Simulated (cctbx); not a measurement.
# Structure factors of BaO: free atoms against the crystal

BaO in the cubic space group Fm3̄m, a = 5.602 Å. Static structure factors of the conventional cell, from a density by PBE in GPAW (a 550 eV cutoff and 6 × 6 × 6 k-points), are set against those of free spherical atoms at the same places. The geometry is the one relaxed with PBE. The right panel gives the relative changes of the structure factors for X-rays and for electrons, without the weakest reflections.

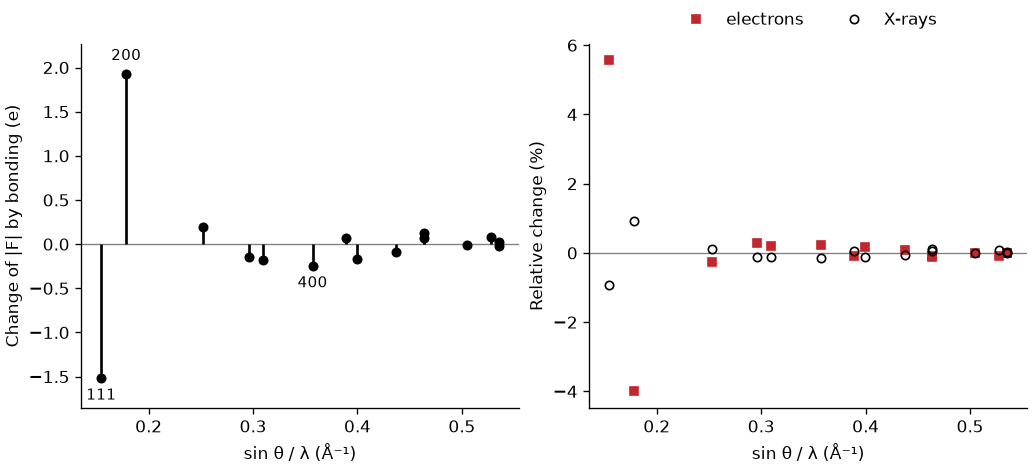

Among the reflections shown the largest change is on 200: |F| goes from 207.76 to 209.69 e, a change of +0.9 %. Past 0.36 Å⁻¹ no reflection shown changes by more than 0.25 e. Bonding rearranges the outer electrons, which are spread out and therefore scatter to small angles alone. Electrons feel the nuclei and the electrons together, and at low angles the two nearly cancel, so the same change of density weighs more: for electrons the structure factor of 111 changes by 5.6 %, for X-rays by −0.9 %.

Values given without a source come from calculations.

Wall times in the study that this comes from, which may hold more runs than are used here (BaO), on shared hosts:

| program | run | level | atoms | k-mesh | cutoff | hardware | wall time |
| --- | --- | --- | --- | --- | --- | --- | --- |
| GPAW | SCF and density | PBE | 2 | 6×6×6 | 550 eV | 4 MPI ranks of Arm Neoverse V1 | 5.6 s |
| cctbx | structure factors | – | – | – | – | 1 thread of Arm Neoverse V1 | 0.31 s |

Each time is that of one step. Some steps read the files of earlier runs, which need not all be listed here.
